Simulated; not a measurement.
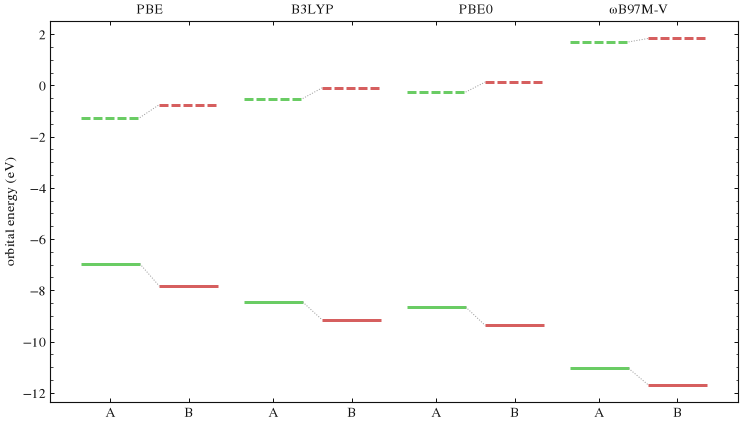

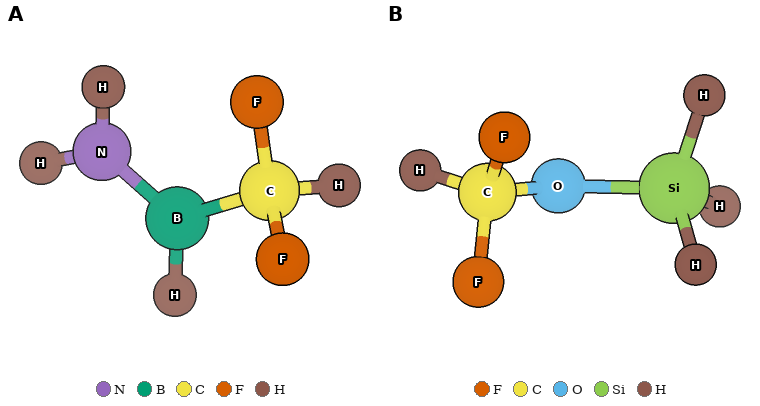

One change: A, CH₄BF₂N (SMILES NBC(F)F), becomes B, CH₄F₂OSi (SMILES FC(F)O[SiH3]). BNH₃ (bound through B) on C is replaced by SiH₃O (bound through O). HOMO (solid) and LUMO (dashed) computed in def2-TZVPP at PBE0-D4/def2-TZVP geometries, both minima by their frequencies, gas phase. Empty levels above zero depend strongly on the basis.

> What does the change do to HOMO and LUMO?

PBE: the HOMO falls by 0.87 eV, the LUMO rises by 0.51 eV, and the separation goes from 5.70 to 7.09 eV. B3LYP: the HOMO falls by 0.70 eV, the LUMO rises by 0.42 eV, and the separation goes from 7.94 to 9.07 eV. PBE0: the HOMO falls by 0.72 eV, the LUMO rises by 0.39 eV, and the separation goes from 8.39 to 9.50 eV. ωB97M-V: the HOMO falls by 0.64 eV, the LUMO rises by 0.13 eV, and the separation goes from 12.74 to 13.52 eV.

> Do the functionals agree on the effect?

They agree on the direction for both levels; the HOMO shift lies between −0.87 and −0.64 eV and the LUMO shift between 0.13 and 0.51 eV, while the separations themselves differ by up to 7.0 eV between functionals.

Note: one conformer of each flexible molecule.
